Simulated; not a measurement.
**C₃H₂F₄: trial inputs and their diagnosis**

Aim: try 3 inputs for C₃H₂F₄ as typed, read how each ends, and find what has to change.

The runs use an electronic-structure code, Gaussian basis; the settings change from run to run.

### 1 The geometry

An earlier PBE0-D4 in a triple-zeta def2 set relaxation fixed the geometry.

SMILES `FC(F)=CC(F)F`, 9 atoms, charge 0, spin multiplicity 1.

Atoms are counted from 1 here; the program's logs count them from 0.

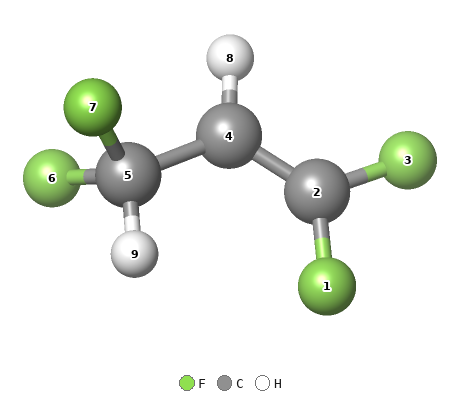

The geometry (fluorine green, carbon grey, hydrogen white); atoms are numbered from 1 in the order of the file.

As a file:

| atom | x (Å) | y (Å) | z (Å) |
| --- | --- | --- | --- |
| F1 | 1.0374 | -1.5150 | 0.9485 |
| C2 | 0.1535 | -1.3537 | -0.0054 |
| F3 | -0.1784 | -2.5126 | -0.5102 |
| C4 | -0.3357 | -0.1964 | -0.4053 |
| C5 | 0.0747 | 1.0901 | 0.2008 |
| F6 | -1.0095 | 1.7342 | 0.7106 |
| F7 | 0.5973 | 1.9099 | -0.7506 |
| H8 | -1.0634 | -0.1845 | -1.2047 |
| H9 | 0.8126 | 0.9815 | 0.9993 |

### 2 Try 1

in.yaml

```yaml
crystal:
  periodic: [false, false, false]
  atoms:
    - {symbol: F, position_ang: [1.037363, -1.514971, 0.948503]}
    - {symbol: C, position_ang: [0.153486, -1.353724, -0.005437]}
    - {symbol: F, position_ang: [-0.178408, -2.512584, -0.510216]}
    - {symbol: C, position_ang: [-0.335720, -0.196373, -0.405258]}
    - {symbol: C, position_ang: [0.074670, 1.090061, 0.200789]}
    - {symbol: F, position_ang: [-1.009538, 1.734244, 0.710576]}
    - {symbol: F, position_ang: [0.597287, 1.909926, -0.750585]}
    - {symbol: H, position_ang: [-1.063355, -0.184492, -1.204735]}
    - {symbol: H, position_ang: [0.812614, 0.981514, 0.999266]}
basis:
  gaussian: {orbitals: def2-SVP}
hamiltonian: {xc: {name: M06-2X}, pseudopotentials: {relativity: scalar}}
output: {forces: true}
```

Launch:

```sh
$ dft run in.yaml --threads 4 --pin off --events-out ev --progress --plain --max-ram 10444MiB
```

Output:

```text
Error: YAML parse error: error: line 15 column 19: hamiltonian.xc: no functional is named "M06-2X"; the names, which are not case-sensitive, are SVWN5, SPW92, PBE, PBE0, PBEsol, revPBE, revPBE0, RPBE, rPW86-PBE, HSE06, wPBEh, LC-wPBE, HISS, HF, BLYP, B3LYP, B3LYP5, BHLYP, CAM-B3LYP, r2SCAN, r2SCANh, r2SCAN0, r2SCAN50, B97, wB97, wB97X, wB97X-V, B97M-V, wB97M-V, B2PLYP, B2GP-PLYP, PBE0-DH, PBE-QIDH
  --> <input>:15:19
   |
13 | basis:
14 |   gaussian: {orbitals: def2-SVP}
15 | hamiltonian: {xc: {name: M06-2X}, pseudopotentials: {relativity: scalar}}
   |                   ^ hamiltonian.xc: no functional is named "M06-2X"; the names, which are not case-sensitive, are SVWN5, SPW92, PBE, PBE0, PBEsol, revPBE, revPBE0, RPBE, rPW86-PBE, HSE06, wPBEh, LC-wPBE, HISS, HF, BLYP, B3LYP, B3LYP5, BHLYP, CAM-B3LYP, r2SCAN, r2SCANh, r2SCAN0, r2SCAN50, B97, wB97, wB97X, wB97X-V, B97M-V, wB97M-V, B2PLYP, B2GP-PLYP, PBE0-DH, PBE-QIDH
16 | output: {forces: true}
   |
```

Run time: 0.05 s. Hardware: 4 threads of Arm Neoverse V1, shared host.

**Diagnosis.** The program refused the input. The method's name isn't one that the program takes here. Cure: name a functional that the program knows.

### 3 Try 2

in.yaml

```yaml
crystal:
  periodic: [false, false, false]
  atoms:
    - {symbol: F, position_ang: [1.037363, -1.514971, 0.948503]}
    - {symbol: C, position_ang: [0.153486, -1.353724, -0.005437]}
    - {symbol: F, position_ang: [-0.178408, -2.512584, -0.510216]}
    - {symbol: C, position_ang: [-0.335720, -0.196373, -0.405258]}
    - {symbol: C, position_ang: [0.074670, 1.090061, 0.200789]}
    - {symbol: F, position_ang: [-1.009538, 1.734244, 0.710576]}
    - {symbol: F, position_ang: [0.597287, 1.909926, -0.750585]}
    - {symbol: H, position_ang: [-1.063355, -0.184492, -1.204735]}
    - {symbol: H, position_ang: [0.812614, 0.981514, 0.999266]}
basis:
  gaussian: {orbitals: LANL2DZ, point_charges: [{charge: 0.50, position_ang: [3.994, 0.980, 0.460]}]}
magnetization: {spin_polarized: true, initial_magnetization: 0}
hamiltonian: {xc: {name: wB97}}
accuracy: high
output: {forces: true}
```

Same command.

Output:

```text
Error: <dir> can't be read: No such file or directory (os error 2)
```

Wall time 0.05 s (4 threads of Arm Neoverse V1, shared host).

**Diagnosis.** Nothing was computed: the input was turned down at the start. The line that matters: «<dir> can't be read: No such file or directory (os error 2)» No basis of that name is known. The cure: name a listed orbital basis.

### 4 Try 3

in.yaml

```yaml
crystal:
  periodic: [false, false, false]
  atoms:
    - {symbol: F, position_ang: [1.161847, -1.696767, 1.062323]}
    - {symbol: C, position_ang: [0.171905, -1.516171, -0.006089]}
    - {symbol: F, position_ang: [-0.199817, -2.814094, -0.571442]}
    - {symbol: C, position_ang: [-0.376007, -0.219937, -0.453889]}
    - {symbol: C, position_ang: [0.083631, 1.220868, 0.224884]}
    - {symbol: F, position_ang: [-1.130682, 1.942353, 0.795846]}
    - {symbol: F, position_ang: [0.668961, 2.139117, -0.840656]}
    - {symbol: H, position_ang: [-1.190957, -0.206631, -1.349304]}
    - {symbol: H, position_ang: [0.910128, 1.099295, 1.119178]}
basis:
  gaussian: {orbitals: def2-TZVPD, final_grid: {core_spheres: 8, valence_spheres: 7, degree: 23}}
total_charge: 1
magnetization: {spin_polarized: true, initial_magnetization: 1}
hamiltonian: {xc: {name: B2PLYP}, dispersion: rvv10}
scf: {lower_state_search: full}
```

Launched as before.

Output:

```text
Error: invalid value for `hamiltonian.dispersion`: this functional's text states its nonlocal part
```

Run time: 0.05 s. Hardware: 4 threads of Arm Neoverse V1, shared host.

What is wrong: The program refused the input. The dispersion term doesn't go with the functional. It also asks for charge 1 and multiplicity 2, another species or state than the molecule above. Its coordinates are also moved off the relaxed structure (shortest distance 1.21 Å, against 1.08 Å), and have to be restored too. Fix: leave the dispersion key out, or pick one that has parameters for this functional, and set charge and spin to those of the species named.

### 5 How the tries ended

| try | level | ended | cause | time |
| --- | --- | --- | --- | --- |
| 1 | M06-2X/def2-SVP | refused | the method's name isn't one that the program takes here | 0.05 s |
| 2 | wB97/LANL2DZ | refused | no basis of that name is known | 0.05 s |
| 3 | B2PLYP/def2-TZVPD | refused | the dispersion term doesn't go with the functional | 0.05 s |

3 refused. A refusal costs next to no computing time.
